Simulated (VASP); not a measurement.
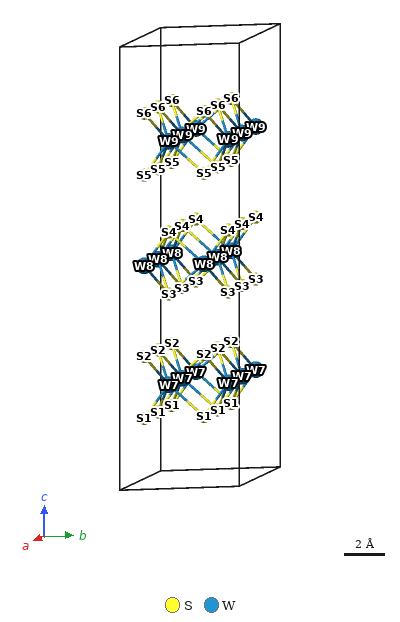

The structure (ball-and-stick view of the 3 × 2 repeat of the cell, with the vacuum cut short, seen slightly off an axis; atoms are numbered from 1 in the order of the input).

# Workfunction calculation of WS2 (part 1 of 2)

System: WS2 (9 atoms in the cell).
Method: Kohn-Sham DFT of a periodic cell, SCAN, VASP PAW PBE potentials, recommended, no spin polarisation (VASP 6.6.1).

The run did not end well.

## INCAR
```
PREC = Accurate
ENCUT = 520
EDIFF = 1E-6
ISMEAR = -1
SIGMA = 0.05
LREAL = False
LASPH = True
NELM = 60
ALGO = Normal
ISIF = 2
LWAVE = False
LCHARG = True
METAGGA = SCAN
LMIXTAU = True
LELF = True
LVHAR = True
LVACPOTAV = True
```

## KPOINTS
```
regular mesh
0
Gamma
  10 10 1
```

## POSCAR
```
WS2
1.0
    3.1530000000      0.0000000000      0.0000000000
   -1.5765000000      2.7305780981      0.0000000000
    0.0000000000      0.0000000000     33.4600000000
S W
6 3
Direct
    0.6666666667      0.3333333333      0.2689778840
    0.6666666667      0.3333333333      0.3628212791
    0.3333333333      0.6666666667      0.4530783025
    0.3333333333      0.6666666667      0.5469216975
    0.6666666667      0.3333333333      0.6371787209
    0.6666666667      0.3333333333      0.7310221160
    0.3333333333      0.6666666667      0.3158995816
    0.6666666667      0.3333333333      0.5000000000
    0.3333333333      0.6666666667      0.6841004184
```

Hardware: 1 thread of Intel Xeon (Sapphire Rapids), 64 GiB of memory available, shared host.

Launch command:
```bash
cat potpaw_PBE.64/S/POTCAR potpaw_PBE.64/W_sv/POTCAR > POTCAR
mpirun -np 1 vasp_std > vasp.out
```

## OSZICAR
```
N       E                     dE             d eps       ncg     rms          rms(c)
DAV:   1     0.577978592895E+03    0.57798E+03   -0.42740E+04  1528   0.155E+03
DAV:   2    -0.235948760737E+03   -0.81393E+03   -0.79432E+03  1554   0.404E+02
DAV:   3    -0.294586188833E+03   -0.58637E+02   -0.57763E+02  1550   0.103E+02
DAV:   4    -0.297026409158E+03   -0.24402E+01   -0.24310E+01  1696   0.206E+01
DAV:   5    -0.297104269349E+03   -0.77860E-01   -0.77799E-01  1826   0.374E+00    0.523E+01
DAV:   6    -0.288327890251E+03    0.87764E+01   -0.17811E+01  1590   0.252E+01    0.223E+01
DAV:   7    -0.282295724372E+03    0.60322E+01   -0.57303E+00  1582   0.107E+01    0.530E+00
DAV:   8    -0.284376685403E+03   -0.20810E+01   -0.21730E+00  1544   0.892E+00    0.444E+00
DAV:   9    -0.282098903940E+03    0.22778E+01   -0.27441E-01  1530   0.368E+00    0.198E+00
DAV:  10    -0.281820541333E+03    0.27836E+00   -0.16995E-01  1600   0.296E+00    0.586E-01
DAV:  11    -0.281075184979E+03    0.74536E+00   -0.12718E-01  1460   0.329E+00    0.392E-01
DAV:  12    -0.281217503380E+03   -0.14232E+00   -0.16841E-02  1598   0.104E+00    0.306E-01
DAV:  13    -0.280409850300E+03    0.80765E+00   -0.97851E-02  1396   0.289E+00    0.208E-01
DAV:  14    -0.280356318234E+03    0.53532E-01   -0.30452E-03  1768   0.392E-01    0.165E-01
DAV:  15    -0.279806265728E+03    0.55005E+00   -0.38527E-02  1422   0.179E+00    0.196E-01
DAV:  16    -0.279629857066E+03    0.17641E+00   -0.38289E-03  1744   0.509E-01    0.193E-01
DAV:  17    -0.279301764040E+03    0.32809E+00   -0.63301E-03  1440   0.722E-01    0.179E-01
DAV:  18    -0.278747586378E+03    0.55418E+00   -0.25936E-02  1372   0.142E+00    0.153E-01
DAV:  19    -0.278722083085E+03    0.25503E-01   -0.99166E-04  1552   0.218E-01    0.127E-01
DAV:  20    -0.278525091694E+03    0.19699E+00   -0.29313E-03  1426   0.492E-01    0.179E-01
DAV:  21    -0.278681627711E+03   -0.15654E+00   -0.26328E-03  1388   0.442E-01    0.163E-01
DAV:  22    -0.278785855284E+03   -0.10423E+00   -0.91877E-04  1476   0.255E-01    0.222E-01
DAV:  23    -0.278661537680E+03    0.12432E+00   -0.68649E-03  1360   0.621E-01    0.393E-01
DAV:  24    -0.277673873289E+03    0.98766E+00   -0.69714E-02  1312   0.248E+00    0.652E-01
DAV:  25    -0.277624625507E+03    0.49248E-01   -0.21877E-03  1696   0.325E-01    0.566E-01
DAV:  26    -0.277497545672E+03    0.12708E+00   -0.29546E-03  1420   0.461E-01    0.566E-01
DAV:  27    -0.277403947494E+03    0.93598E-01   -0.13890E-03  1456   0.296E-01    0.601E-01
DAV:  28    -0.277419883327E+03   -0.15936E-01   -0.38861E-04  1464   0.140E-01    0.618E-01
DAV:  29    -0.277297553490E+03    0.12233E+00   -0.11646E-03  1356   0.264E-01    0.472E-01
DAV:  30    -0.277141755355E+03    0.15580E+00   -0.49831E-03  1312   0.597E-01    0.453E-01
DAV:  31    -0.276800404276E+03    0.34135E+00   -0.13727E-02  1312   0.106E+00    0.467E-01
DAV:  32    -0.276864379285E+03   -0.63975E-01   -0.62268E-04  1490   0.190E-01    0.473E-01
DAV:  33    -0.276657547366E+03    0.20683E+00   -0.61830E-03  1324   0.691E-01    0.493E-01
DAV:  34    -0.276686101235E+03   -0.28554E-01   -0.13739E-04  1528   0.889E-02    0.472E-01
DAV:  35    -0.276677218274E+03    0.88830E-02   -0.15874E-04  1442   0.970E-02    0.443E-01
DAV:  36    -0.275117787849E+03    0.15594E+01   -0.45048E-01  1288   0.591E+00    0.525E-01
DAV:  37    -0.275138201751E+03   -0.20414E-01   -0.75162E-03  1536   0.661E-01    0.504E-01
DAV:  38    -0.275105612132E+03    0.32590E-01   -0.21349E-03  1448   0.420E-01    0.516E-01
DAV:  39    -0.275133990511E+03   -0.28378E-01   -0.53361E-03  1348   0.650E-01    0.506E-01
DAV:  40    -0.275163520258E+03   -0.29530E-01   -0.66443E-03  1312   0.663E-01    0.539E-01
DAV:  41    -0.275162250869E+03    0.12694E-02   -0.93493E-05  1696   0.593E-02    0.533E-01
DAV:  42    -0.275156510617E+03    0.57403E-02   -0.82942E-05  1404   0.736E-02    0.532E-01
DAV:  43    -0.274932447431E+03    0.22406E+00   -0.16731E-01  1288   0.369E+00    0.568E-01
DAV:  44    -0.274712352794E+03    0.22009E+00   -0.92811E-02  1294   0.280E+00    0.604E-01
DAV:  45    -0.274823926292E+03   -0.11157E+00   -0.13560E-02  1300   0.102E+00    0.612E-01
DAV:  46    -0.274717629770E+03    0.10630E+00   -0.14595E-02  1330   0.111E+00    0.622E-01
DAV:  47    -0.274658142174E+03    0.59488E-01   -0.46705E-03  1412   0.629E-01    0.629E-01
DAV:  48    -0.274644639918E+03    0.13502E-01   -0.48687E-04  1580   0.174E-01    0.638E-01
DAV:  49    -0.274589588748E+03    0.55051E-01   -0.37275E-03  1300   0.554E-01    0.657E-01
DAV:  50    -0.274592274649E+03   -0.26859E-02   -0.15741E-04  1522   0.813E-02    0.668E-01
DAV:  51    -0.275204395092E+03   -0.61212E+00   -0.45893E-01  1288   0.618E+00    0.475E-01
DAV:  52    -0.275185731824E+03    0.18663E-01   -0.29529E-02  1350   0.150E+00    0.492E-01
DAV:  53    -0.275176163159E+03    0.95687E-02   -0.22109E-03  1612   0.416E-01    0.514E-01
DAV:  54    -0.275157087042E+03    0.19076E-01   -0.20300E-03  1336   0.376E-01    0.521E-01
DAV:  55    -0.274798708571E+03    0.35838E+00   -0.18175E-01  1288   0.387E+00    0.632E-01
DAV:  56    -0.274780653728E+03    0.18055E-01   -0.14465E-02  1288   0.103E+00    0.644E-01
DAV:  57    -0.274674714476E+03    0.10594E+00   -0.12255E-02  1288   0.104E+00    0.679E-01
DAV:  58    -0.274648399822E+03    0.26315E-01   -0.60482E-03  1324   0.741E-01    0.679E-01
DAV:  59    -0.274596242365E+03    0.52157E-01   -0.15344E-02  1294   0.114E+00    0.685E-01
DAV:  60    -0.274543855016E+03    0.52387E-01   -0.11176E-02  1288   0.997E-01
   1 F= -.27454386E+03 E0= -.27454385E+03  d E =-.981530E-07
```

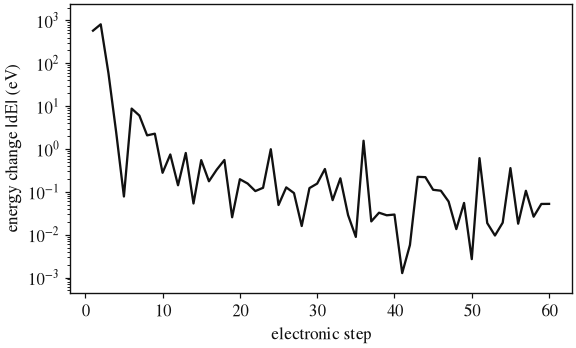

Convergence of the self-consistent field: energy change |dE| against the electronic step. It takes 60 electronic steps. The density is held fixed in the first few steps, and dE rises again when its update begins.

## Parts of OUTCAR
```
PREC = Accurate
   ENCUT = 520
   EDIFF = 1E-6
   ISMEAR = -1
   LREAL = False
   LASPH = True
   NELM = 60
   ISIF = 2
   METAGGA = SCAN

 ion  position               nearest neighbor table
   1  0.667  0.333  0.269-   7 2.40   7 2.40   7 2.40
   2  0.667  0.333  0.363-   7 2.40   7 2.40   7 2.40
   3  0.333  0.667  0.453-   8 2.40   8 2.40   8 2.40
   4  0.333  0.667  0.547-   8 2.40   8 2.40   8 2.40
   5  0.667  0.333  0.637-   9 2.40   9 2.40   9 2.40
   6  0.667  0.333  0.731-   9 2.40   9 2.40   9 2.40
   7  0.333  0.667  0.316-   2 2.40   2 2.40   2 2.40   1 2.40   1 2.40   1 2.40
   8  0.667  0.333  0.500-   3 2.40   4 2.40   3 2.40   4 2.40   3 2.40   4 2.40
   9  0.333  0.667  0.684-   5 2.40   5 2.40   5 2.40   6 2.40   6 2.40   6 2.40

  LATTYP: Found a hexagonal cell.
 ALAT       =     3.1530000000
 C/A-ratio  =    10.6121154456

  Lattice vectors:

 A1 = (   3.1530000000,   0.0000000000,   0.0000000000)
 A2 = (  -1.5765000000,   2.7305780981,   0.0000000000)
 A3 = (   0.0000000000,   0.0000000000,  33.4600000000)

Analysis of symmetry for initial positions (statically):
=====================================================================
 Subroutine PRICEL returns:
 Original cell was already a primitive cell.

 Routine SETGRP: Setting up the symmetry group for a
 hexagonal supercell.

 Subroutine GETGRP returns: Found 12 space group operations
 (whereof 12 operations were pure point group operations)
 out of a pool of 24 trial point group operations.

The static configuration has the point symmetry D_3h.

Analysis of symmetry for dynamics (positions and initial velocities):
=====================================================================
 Subroutine PRICEL returns:
 Original cell was already a primitive cell.

 Routine SETGRP: Setting up the symmetry group for a
 hexagonal supercell.

 Subroutine GETGRP returns: Found 12 space group operations
 (whereof 12 operations were pure point group operations)
 out of a pool of 24 trial point group operations.

The dynamic configuration has the point symmetry D_3h.

 Subroutine INISYM returns: Found 12 space group operations
 (whereof 12 operations are pure point group operations),
 and found     1 'primitive' translations

----------------------------------------------------------------------------------------

                                     Primitive cell

  volume of cell :     288.0743

  direct lattice vectors                    reciprocal lattice vectors
     3.153000000  0.000000000  0.000000000     0.317158262  0.183111408  0.000000000
    -1.576500000  2.730578098  0.000000000     0.000000000  0.366222816  0.000000000
     0.000000000  0.000000000 33.460000000     0.000000000  0.000000000  0.029886432

  length of vectors
     3.153000000  3.153000000 33.460000000     0.366222816  0.366222816  0.029886432

  position of ions in fractional coordinates (direct lattice)
     0.666666667  0.333333333  0.268977884
     0.666666667  0.333333333  0.362821279
     0.333333333  0.666666667  0.453078303
     0.333333333  0.666666667  0.546921697
     0.666666667  0.333333333  0.637178721
     0.666666667  0.333333333  0.731022116
     0.333333333  0.666666667  0.315899582
     0.666666667  0.333333333  0.500000000
     0.333333333  0.666666667  0.684100418

  ion indices of the primitive-cell ions
   primitive index   ion index
                 1           1
                 2           2
                 3           3
                 4           4
                 5           5
                 6           6
                 7           7
                 8           8
                 9           9

----------------------------------------------------------------------------------------

 KPOINTS: regular mesh

Automatic generation of k-mesh.
 Grid dimensions read from file:
 generate k-points for:   10   10    1

 Generating k-lattice:

  Cartesian coordinates                     Fractional coordinates (reciprocal lattice)
     0.031715826  0.018311141  0.000000000     0.100000000  0.000000000  0.000000000
     0.000000000  0.036622282  0.000000000     0.000000000  0.100000000  0.000000000
     0.000000000  0.000000000  0.029886432     0.000000000  0.000000000  1.000000000

  Length of vectors
     0.036622282  0.036622282  0.029886432

  Shift w.r.t. Gamma in fractional coordinates (k-lattice)
     0.000000000  0.000000000  0.000000000

 Subroutine IBZKPT returns following result:
 ===========================================

 Found     14 irreducible k-points:

 Following reciprocal coordinates:
            Coordinates               Weight
  0.000000  0.000000  0.000000      1.000000
  0.100000  0.000000  0.000000      6.000000
  0.200000  0.000000  0.000000      6.000000
  0.300000  0.000000  0.000000      6.000000
  0.400000  0.000000  0.000000      6.000000
  0.500000  0.000000  0.000000      3.000000
  0.100000  0.100000  0.000000      6.000000
  0.200000  0.100000  0.000000     12.000000
  0.300000  0.100000  0.000000     12.000000
  0.400000  0.100000  0.000000     12.000000
  0.200000  0.200000  0.000000      6.000000
  0.300000  0.200000  0.000000     12.000000
  0.400000  0.200000  0.000000      6.000000
  0.300000  0.300000  0.000000      6.000000
   k-points           NKPTS =     14   k-points in BZ     NKDIM =     14   number of bands    NBANDS=     46
   number of dos      NEDOS =    301   number of ions     NIONS =      9
   total plane-waves  NPLWV = 144000
   dimension x,y,z NGX =    24 NGY =   24 NGZ =  250
   dimension x,y,z NGXF=    48 NGYF=   48 NGZF=  500
   ions per type =               6   3
   NGX,Y,Z   is equivalent  to a cutoff of  12.65, 12.65, 12.42 a.u.
   NGXF,Y,Z  is equivalent  to a cutoff of  25.31, 25.31, 24.84 a.u.
 SYSTEM =  unknown system
   PREC   = accura    normal or accurate (medium, high low for compatibility)
   ISTART =      0    job   : 0-new  1-cont  2-samecut
   ICHARG =      2    charge: 1-file 2-atom 10-const
   ISPIN  =      1    spin polarized calculation?
   LNONCOLLINEAR =      F non collinear calculations
   LSORBIT =      F    spin-orbit coupling
   LASPH  =      T    aspherical Exc in radial PAW
   ENCUT  =  520.0 eV  38.22 Ry    6.18 a.u.   5.86  5.86 62.21*2*pi/ulx,y,z
   NELM   =     60;   NELMIN=  2; NELMDL= -5     # of ELM steps
   EDIFF  = 0.1E-05   stopping-criterion for ELM
   LREAL  =      F    real-space projection
   EDIFFG = 0.1E-04   stopping-criterion for IOM
   NSW    =      0    number of steps for IOM
   IBRION =     -1    ionic relax: 0-MD 1-quasi-New 2-CG
   NFREE  =      0    steps in history (QN), initial steepest desc. (CG)
   ISIF   =      2    stress and relaxation
   ISYM   =      2    0-nonsym 1-usesym 2-fastsym
   POTIM  = 0.5000    time-step for ionic-motion
   TEBEG  =    0.0;   TEEND  =   0.0 temperature during run
   PSTRESS=    0.0 pullay stress
   NELECT =      78.0000    total number of electrons
   NUPDOWN=      -1.0000    fix difference up-down
   EMIN   =  10.00;   EMAX   =-10.00  energy-range for DOS
   EFERMI =   0.00;   METHOD = LEGACY
   ISMEAR =    -1;   SIGMA  =   0.05  broadening in eV -4-tet -1-fermi 0-gaus
   EFERMI_NEDOS =   21; number of points for ismear=-14 and -15
   IALGO  =     38    algorithm
   IMIX   =      4    mixing-type and parameters
     AMIX     =   0.40;   BMIX     =  1.00
     AMIX_MAG =   1.60;   BMIX_MAG =  1.00
  volume/ion in A,a.u.               =      32.01       216.00
  Fermi-wavevector in a.u.,A,eV,Ry     =   1.059103  2.001414 15.261643  1.121699
  Thomas-Fermi vector in A             =   2.194436
   LORBIT       =      0    0 simple, 1 ext, 2 COOP (PROOUT), +10 PAW based schemes
   METAGGA = SCAN    functional components
   LHFCALC =     F    Hartree Fock is set to
   AEXX    =    0.0000 exact exchange contribution
   IVDW    =     0    specifies the selected vdW correction
   LEPSILON=     F    determine dielectric tensor
   LRPA    =     F    only Hartree local field effects (RPA)
 non-spin polarized calculation
  energy-cutoff  :      520.00
  volume of cell :      288.07
 maximum number of plane-waves:      7802
 NGX is ok and might be reduce to    24
   NGX = 11   NGY = 11   NGZ =125

 number of electron      77.9999992 magnetization
```

Run time: the VASP run behind this lasted 25 min of wall time on one MPI rank of Intel Xeon Platinum 8488C (Sapphire Rapids). The machine was shared with other jobs, which can slow a run.
